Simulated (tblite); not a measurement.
## Run report: C$_{7}$H$_{6}$FO (charge −1), geometry relaxation (part 1 of 2)

C$_{7}$H$_{6}$FO, charge −1, SMILES COc1[c-]ccc(F)c1, computed with GFN2-xTB geometry optimisation, gas phase (tblite 0.8.0).

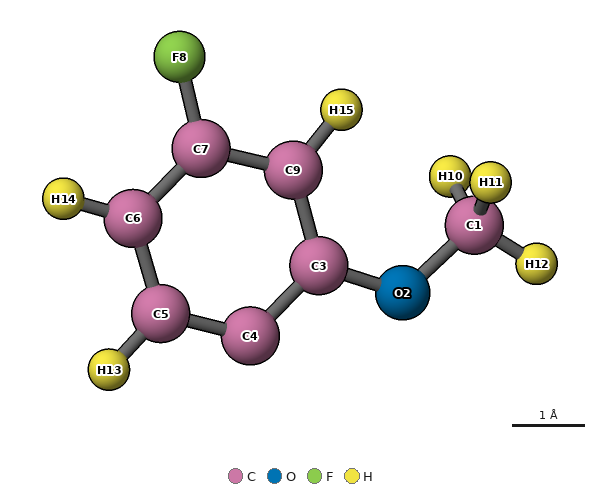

**Figure 1.** The structure as given in the input (ball-and-stick view, seen at a tilt; atoms are numbered from 1 in the order of the input).

**Input**
```
{"job": {"kind": "relax", "xc": "GFN2-xTB", "basis": "xTB"}, "charge": -1, "multiplicity": 1}
C      2.645600     0.407400     0.595100
O      1.723000    -0.647900     0.439000
C      0.440100    -0.402800     0.298800
C     -0.425900    -1.491100     0.137500
C     -1.790500    -1.320900    -0.006200
C     -2.354400    -0.036700    -0.068900
C     -1.482300     1.047100     0.069000
F     -1.968000     2.293100     0.051100
C     -0.100800     0.890800     0.254900
H      2.622300     1.056600    -0.289800
H      2.387600     1.023700     1.480400
H      3.617700    -0.033400     0.725100
H     -2.450100    -2.185100    -0.107500
H     -3.404900     0.129700    -0.206400
H      0.494400     1.810100     0.357900
```

The first line tells a small driver script what to run in tblite; the rest is the geometry in Å.

Machine: 1 CPU thread, shared host.

Run as:
```bash
OMP_NUM_THREADS=1 python <driver script> task.json out
```

**What the program printed**
```
step      E/eV     max force
  0    -733.04569    4.445
  1    -733.36740    1.145
  2    -733.41108    0.705
  3    -733.43592    0.474
  4    -733.44937    0.286
  5    -733.45329    0.207
  6    -733.45599    0.164
  7    -733.45706    0.083
  8    -733.45752    0.068
  9    -733.45780    0.073
 10    -733.45816    0.063
 11    -733.45849    0.062
 12    -733.45870    0.031
 13    -733.45880    0.028
 14    -733.45889    0.031
 15    -733.45900    0.032
 16    -733.45911    0.029
 17    -733.45921    0.028
 18    -733.45931    0.027
 19    -733.45942    0.035
 20    -733.45952    0.028
 21    -733.45958    0.016
 22    -733.45961    0.013
 23    -733.45963    0.014
 24    -733.45965    0.013
 25    -733.45966    0.008
```

**Trajectory as extended XYZ (Å, eV, eV/Å), 26 frames, from step=0 to step=25**
```
15
Properties=species:S:1:pos:R:3:forces:R:3 step=0 energy=-733.04569
C     2.6456    0.4074    0.5951   -1.1540   0.1980   0.0740
O     1.7230   -0.6479    0.4390    3.2650  -0.8340   0.4470
C     0.4401   -0.4028    0.2988   -3.9290   1.9790  -0.6380
C    -0.4259   -1.4911    0.1375    0.9290  -2.4850   0.2230
C    -1.7905   -1.3209   -0.0062    0.0410   1.4110  -0.1180
C    -2.3544   -0.0367   -0.0689    0.9340   0.3490   0.2160
C    -1.4823    1.0471    0.0690    0.6580  -2.4680   0.0950
F    -1.9680    2.2931    0.0511   -0.7250   1.7580  -0.0900
C    -0.1008    0.8908    0.2549   -0.1420   0.2480   0.0350
H     2.6223    1.0566   -0.2898    0.1800   0.0750  -0.0020
H     2.3876    1.0237    1.4804    0.1600  -0.1230  -0.1840
H     3.6177   -0.0334    0.7251    0.3880  -0.1890   0.0120
H    -2.4501   -2.1851   -0.1075    0.0920   0.0540   0.0030
H    -3.4049    0.1297   -0.2064   -0.4920   0.2080  -0.0550
H     0.4944    1.8101    0.3579   -0.2050  -0.1800  -0.0190
15
Properties=species:S:1:pos:R:3:forces:R:3 step=1 energy=-733.36740
C     2.6291    0.4103    0.5962    0.1400  -0.1340   0.0200
O     1.7696   -0.6598    0.4453   -0.5730  -0.0880   0.0150
C     0.3840   -0.3745    0.2897    0.4360  -1.0490  -0.1400
C    -0.4126   -1.5266    0.1407    0.1050  -1.0250   0.1390
C    -1.7899   -1.3007   -0.0079    0.4680  -0.3540  -0.0700
C    -2.3411   -0.0317   -0.0658   -0.5370  -0.0980  -0.0180
C    -1.4729    1.0118    0.0703   -0.0040   0.8900   0.0910
F    -1.9783    2.3182    0.0498   -0.0850   0.0370  -0.0570
C    -0.1028    0.8944    0.2554   -0.2760   1.0460   0.0100
H     2.6249    1.0577   -0.2898    0.1170   0.1280  -0.0590
H     2.3899    1.0219    1.4777    0.0320   0.0410   0.0500
H     3.6232   -0.0361    0.7253   -0.0170   0.2040  -0.0230
H    -2.4488   -2.1843   -0.1074    0.2060   0.4450   0.0230
H    -3.4119    0.1326   -0.2071    0.1820   0.1260   0.0390
H     0.4914    1.8075    0.3576   -0.1950  -0.1690  -0.0180
15
Properties=species:S:1:pos:R:3:forces:R:3 step=2 energy=-733.41108
C     2.6296    0.4088    0.5965    0.0220  -0.0740  -0.0260
O     1.7659   -0.6618    0.4460   -0.3720  -0.0480   0.0230
C     0.3852   -0.3858    0.2871   -0.0200  -0.2220  -0.1360
C    -0.4102   -1.5426    0.1427    0.2180  -0.6570   0.1330
C    -1.7838   -1.3037   -0.0089    0.2280  -0.0260  -0.0670
C    -2.3470   -0.0326   -0.0658    0.1890  -0.0010   0.0640
C    -1.4722    1.0205    0.0716   -0.3100   0.4120   0.0310
F    -1.9803    2.3207    0.0490   -0.1560   0.1600  -0.0560
C    -0.1066    0.9081    0.2556   -0.0560  -0.2960  -0.0070
H     2.6266    1.0594   -0.2906    0.0980   0.0660  -0.0020
H     2.3905    1.0223    1.4782    0.0300   0.0140   0.0230
H     3.6234   -0.0337    0.7250    0.0080   0.1540  -0.0170
H    -2.4460   -2.1785   -0.1071    0.1200   0.2990   0.0080
H    -3.4101    0.1345   -0.2067    0.0050   0.1120   0.0160
H     0.4887    1.8051    0.3574   -0.0030   0.1080   0.0140
15
Properties=species:S:1:pos:R:3:forces:R:3 step=3 energy=-733.43592
C     2.6297    0.4068    0.5962   -0.1160  -0.0160  -0.0400
O     1.7587   -0.6640    0.4470   -0.0910   0.0360   0.0320
C     0.3833   -0.3936    0.2831   -0.1740  -0.0400  -0.0860
C    -0.4045   -1.5632    0.1463    0.1030  -0.2230   0.0840
C    -1.7769   -1.3047   -0.0107    0.2330   0.0590  -0.0240
C    -2.3451   -0.0328   -0.0644    0.2820   0.1050   0.0560
C    -1.4777    1.0309    0.0728   -0.1160   0.0250   0.0320
F    -1.9845    2.3257    0.0475   -0.1830   0.2310  -0.0460
C    -0.1092    0.9078    0.2555   -0.1220  -0.4560  -0.0390
H     2.6293    1.0615   -0.2909    0.0670   0.0020   0.0450
H     2.3914    1.0227    1.4787    0.0280  -0.0230  -0.0210
H     3.6238   -0.0298    0.7246    0.0240   0.0800  -0.0140
H    -2.4425   -2.1703   -0.1069    0.0160   0.1580  -0.0120
H    -3.4096    0.1376   -0.2062    0.0530   0.0420   0.0240
H     0.4875    1.8062    0.3575   -0.0030   0.0210   0.0090
15
Properties=species:S:1:pos:R:3:forces:R:3 step=4 energy=-733.44937
C     2.6270    0.4051    0.5952   -0.0950   0.0240  -0.0180
O     1.7527   -0.6648    0.4484    0.0520   0.0570   0.0180
C     0.3787   -0.4019    0.2786   -0.1310   0.0470  -0.0070
C    -0.3990   -1.5824    0.1504    0.0380   0.0900   0.0300
C    -1.7663   -1.3047   -0.0123    0.0600   0.1090   0.0030
C    -2.3398   -0.0306   -0.0625    0.1920   0.0320   0.0200
C    -1.4822    1.0385    0.0745   -0.0480  -0.0570   0.0180
F    -1.9913    2.3342    0.0455   -0.1220   0.1420  -0.0270
C    -0.1147    0.9021    0.2546    0.0130  -0.2840  -0.0320
H     2.6326    1.0629   -0.2902    0.0250  -0.0270   0.0450
H     2.3927    1.0224    1.4786    0.0100  -0.0320  -0.0340
H     3.6247   -0.0255    0.7239   -0.0220   0.0330  -0.0180
H    -2.4398   -2.1612   -0.1070   -0.0370   0.0740  -0.0240
H    -3.4074    0.1404   -0.2053    0.1380  -0.0290   0.0350
H     0.4858    1.8062    0.3577   -0.0720  -0.1760  -0.0090
15
Properties=species:S:1:pos:R:3:forces:R:3 step=5 energy=-733.45329
C     2.6249    0.4049    0.5947   -0.0400   0.0270  -0.0020
O     1.7511   -0.6642    0.4491    0.0530   0.0270   0.0050
C     0.3760   -0.4048    0.2771   -0.0150   0.0400   0.0290
C    -0.3967   -1.5873    0.1522   -0.0140   0.1140   0.0050
C    -1.7620   -1.3033   -0.0128    0.0040   0.0430   0.0120
C    -2.3360   -0.0298   -0.0618    0.0820   0.0260   0.0000
C    -1.4843    1.0410    0.0754    0.0470  -0.0190   0.0180
F    -1.9952    2.3388    0.0445   -0.0680   0.0530  -0.0160
C    -0.1160    0.8975    0.2539   -0.0520  -0.1120  -0.0350
H     2.6340    1.0630   -0.2894    0.0040  -0.0140   0.0190
H     2.3932    1.0218    1.4780   -0.0050  -0.0150  -0.0160
H     3.6244   -0.0235    0.7234   -0.0420   0.0180  -0.0180
H    -2.4394   -2.1568   -0.1074   -0.0360   0.0620  -0.0250
H    -3.4040    0.1408   -0.2044    0.1380  -0.0520   0.0340
H     0.4838    1.8027    0.3575   -0.0560  -0.1990  -0.0110
15
Properties=species:S:1:pos:R:3:forces:R:3 step=6 energy=-733.45599
C     2.6230    0.4053    0.5944    0.0110   0.0230   0.0080
O     1.7506   -0.6633    0.4496    0.0260  -0.0010  -0.0060
C     0.3745   -0.4062    0.2767    0.0600  -0.0180   0.0430
C    -0.3955   -1.5887    0.1535   -0.0210   0.0630  -0.0060
C    -1.7590   -1.3019   -0.0129   -0.0360   0.0130   0.0130
C    -2.3321   -0.0287   -0.0613    0.0110   0.0090  -0.0080
C    -1.4846    1.0429    0.0763    0.0080   0.0270   0.0000
F    -1.9991    2.3426    0.0434   -0.0060  -0.0330  -0.0060
C    -0.1184    0.8925    0.2526   -0.0160   0.0610  -0.0170
H     2.6351    1.0629   -0.2885   -0.0130   0.0100  -0.0120
H     2.3934    1.0212    1.4774   -0.0200   0.0100   0.0100
H     3.6233   -0.0217    0.7227   -0.0380   0.0040  -0.0130
H    -2.4398   -2.1524   -0.1082   -0.0330   0.0460  -0.0250
H    -3.3989    0.1400   -0.2031    0.0820  -0.0510   0.0250
H     0.4813    1.7962    0.3572   -0.0140  -0.1630  -0.0080
15
Properties=species:S:1:pos:R:3:forces:R:3 step=7 energy=-733.45706
C     2.6224    0.4059    0.5943    0.0180   0.0190   0.0070
O     1.7510   -0.6629    0.4497    0.0120  -0.0130  -0.0070
C     0.3748   -0.4067    0.2775    0.0520  -0.0140   0.0340
C    -0.3954   -1.5875    0.1539   -0.0220  -0.0030  -0.0050
C    -1.7586   -1.3008   -0.0127   -0.0150  -0.0080   0.0120
C    -2.3299   -0.0281   -0.0612   -0.0380  -0.0030  -0.0090
C    -1.4849    1.0438    0.0767    0.0330   0.0480  -0.0030
F    -2.0008    2.3436    0.0429    0.0110  -0.0480  -0.0020
C    -0.1193    0.8908    0.2518   -0.0290   0.0550  -0.0090
H     2.6353    1.0630   -0.2884   -0.0180   0.0220  -0.0230
H     2.3931    1.0211    1.4774   -0.0240   0.0220   0.0200
H     3.6221   -0.0210    0.7222   -0.0180  -0.0020  -0.0080
H    -2.4407   -2.1499   -0.1090   -0.0300   0.0370  -0.0230
H    -3.3955    0.1387   -0.2021    0.0270  -0.0380   0.0160
H     0.4802    1.7907    0.3570    0.0420  -0.0720   0.0000
15
Properties=species:S:1:pos:R:3:forces:R:3 step=8 energy=-733.45752
C     2.6223    0.4066    0.5944    0.0080   0.0160   0.0030
O     1.7517   -0.6628    0.4496    0.0050  -0.0040  -0.0050
C     0.3755   -0.4067    0.2784    0.0130  -0.0290   0.0180
C    -0.3958   -1.5868    0.1540    0.0010  -0.0260   0.0030
C    -1.7589   -1.3003   -0.0124   -0.0090  -0.0030   0.0060
C    -2.3293   -0.0278   -0.0612   -0.0050   0.0100   0.0010
C    -1.4845    1.0447    0.0767   -0.0120   0.0070  -0.0110
F    -2.0014    2.3432    0.0426    0.0110  -0.0270  -0.0020
C    -0.1201    0.8903    0.2513    0.0130   0.0280   0.0020
H     2.6349    1.0634   -0.2887   -0.0180   0.0220  -0.0170
H     2.3925    1.0215    1.4777   -0.0210   0.0210   0.0160
H     3.6214   -0.0208    0.7218   -0.0010  -0.0010  -0.0030
H    -2.4417   -2.1484   -0.1098   -0.0280   0.0270  -0.0210
H    -3.3936    0.1374   -0.2014   -0.0220  -0.0240   0.0080
H     0.4806    1.7872    0.3569    0.0660  -0.0170   0.0030
15
Properties=species:S:1:pos:R:3:forces:R:3 step=9 energy=-733.45780
C     2.6224    0.4073    0.5945   -0.0050   0.0150  -0.0020
O     1.7522   -0.6629    0.4495    0.0030   0.0050  -0.0010
C     0.3761   -0.4071    0.2793   -0.0170  -0.0080   0.0050
C    -0.3960   -1.5866    0.1540    0.0010  -0.0340   0.0070
C    -1.7592   -1.3000   -0.0121    0.0080   0.0020   0.0030
C    -2.3290   -0.0275   -0.0613   -0.0080  -0.0040   0.0040
C    -1.4845    1.0451    0.0765    0.0090  -0.0040  -0.0070
F    -2.0014    2.3425    0.0425    0.0040  -0.0010  -0.0030
C    -0.1202    0.8904    0.2511    0.0190  -0.0230   0.0060
H     2.6344    1.0640   -0.2891   -0.0160   0.0170  -0.0060
H     2.3918    1.0220    1.4781   -0.0150   0.0140   0.0050
H     3.6210   -0.0207    0.7216    0.0060   0.0040  -0.0010
H    -2.4428   -2.1471   -0.1106   -0.0260   0.0190  -0.0190
H    -3.3931    0.1363   -0.2009   -0.0360  -0.0140   0.0050
H     0.4822    1.7851    0.3569    0.0720   0.0140   0.0040
15
Properties=species:S:1:pos:R:3:forces:R:3 step=10 energy=-733.45816
C     2.6223    0.4084    0.5946   -0.0180   0.0090  -0.0050
O     1.7529   -0.6628    0.4493   -0.0020   0.0160   0.0040
C     0.3764   -0.4079    0.2804   -0.0380  -0.0040  -0.0090
C    -0.3962   -1.5874    0.1543    0.0070  -0.0240   0.0130
C    -1.7594   -1.2996   -0.0116    0.0090   0.0020  -0.0040
C    -2.3289   -0.0272   -0.0612    0.0140   0.0010   0.0100
C    -1.4842    1.0457    0.0762    0.0060  -0.0350  -0.0040
F    -2.0015    2.3418    0.0422   -0.0010   0.0270  -0.0040
C    -0.1200    0.8902    0.2509    0.0360  -0.0480   0.0110
H     2.6335    1.0650   -0.2898   -0.0130   0.0080   0.0100
H     2.3907    1.0230    1.4787   -0.0060   0.0040  -0.0100
H     3.6205   -0.0205    0.7213    0.0080   0.0140   0.0010
H    -2.4447   -2.1450   -0.1121   -0.0190   0.0080  -0.0150
H    -3.3931    0.1345   -0.2001   -0.0420  -0.0020   0.0020
H     0.4855    1.7826    0.3570    0.0580   0.0250   0.0020
15
Properties=species:S:1:pos:R:3:forces:R:3 step=11 energy=-733.45849
C     2.6220    0.4098    0.5946   -0.0230   0.0020  -0.0070
O     1.7534   -0.6625    0.4492   -0.0070   0.0150   0.0070
C     0.3762   -0.4092    0.2814   -0.0350   0.0070  -0.0160
C    -0.3962   -1.5890    0.1549   -0.0020  -0.0100   0.0130
C    -1.7593   -1.2994   -0.0113    0.0080   0.0010  -0.0100
C    -2.3286   -0.0269   -0.0610    0.0110  -0.0070   0.0100
C    -1.4837    1.0458    0.0758    0.0200  -0.0310   0.0030
F    -2.0017    2.3415    0.0417    0.0040   0.0340  -0.0040
C    -0.1192    0.8895    0.2509    0.0320  -0.0520   0.0110
H     2.6322    1.0664   -0.2903   -0.0090   0.0010   0.0220
H     2.3893    1.0241    1.4792    0.0020  -0.0040  -0.0220
H     3.6202   -0.0199    0.7209    0.0040   0.0260   0.0020
H    -2.4470   -2.1424   -0.1139   -0.0100  -0.0060  -0.0100
H    -3.3937    0.1327   -0.1992   -0.0240   0.0070   0.0030
H     0.4899    1.7800    0.3571    0.0310   0.0180  -0.0030
15
Properties=species:S:1:pos:R:3:forces:R:3 step=12 energy=-733.45870
C     2.6214    0.4107    0.5945   -0.0180  -0.0040  -0.0050
O     1.7535   -0.6621    0.4493   -0.0090   0.0040   0.0070
C     0.3758   -0.4102    0.2818   -0.0140   0.0000  -0.0140
C    -0.3964   -1.5904    0.1555   -0.0070   0.0020   0.0100
C    -1.7591   -1.2993   -0.0113   -0.0040  -0.0060  -0.0110
C    -2.3284   -0.0268   -0.0607    0.0100   0.0000   0.0090
C    -1.4829    1.0457    0.0757    0.0140  -0.0190   0.0070
F    -2.0017    2.3418    0.0413    0.0160   0.0210  -0.0030
C    -0.1183    0.8886    0.2510    0.0170  -0.0220   0.0080
H     2.6312    1.0674   -0.2903   -0.0080   0.0010   0.0210
H     2.3884    1.0248    1.4791    0.0040  -0.0040  -0.0210
H     3.6199   -0.0189    0.7207   -0.0030   0.0310   0.0010
H    -2.4487   -2.1407   -0.1153   -0.0020  -0.0140  -0.0070
H    -3.3943    0.1316   -0.1985   -0.0020   0.0110   0.0040
H     0.4934    1.7784    0.3571    0.0060   0.0000  -0.0070
15
Properties=species:S:1:pos:R:3:forces:R:3 step=13 energy=-733.45880
C     2.6208    0.4110    0.5944   -0.0110  -0.0060  -0.0020
O     1.7532   -0.6619    0.4495   -0.0060  -0.0080   0.0060
C     0.3754   -0.4108    0.2817    0.0030  -0.0040  -0.0070
C    -0.3965   -1.5911    0.1560   -0.0110   0.0040   0.0050
C    -1.7591   -1.2994   -0.0115   -0.0090  -0.0060  -0.0090
C    -2.3282   -0.0267   -0.0604    0.0020  -0.0010   0.0050
C    -1.4824    1.0455    0.0757    0.0100   0.0010   0.0080
F    -2.0013    2.3423    0.0411    0.0250   0.0030  -0.0010
C    -0.1176    0.8880    0.2513    0.0020   0.0010   0.0030
H     2.6306    1.0679   -0.2899   -0.0090   0.0040   0.0110
H     2.3881    1.0251    1.4787    0.0010   0.0000  -0.0120
H     3.6198   -0.0179    0.7206   -0.0050   0.0280   0.0000
H    -2.4495   -2.1401   -0.1161    0.0020  -0.0160  -0.0050
H    -3.3946    0.1313   -0.1981    0.0140   0.0120   0.0060
H     0.4951    1.7776    0.3570   -0.0060  -0.0110  -0.0080
```

Timing: the GFN2-xTB geometry optimisation behind this (15 atoms in its input) took 0.15 s of wall time on one thread of Arm Neoverse V1. The machine was shared, so the time is rough.
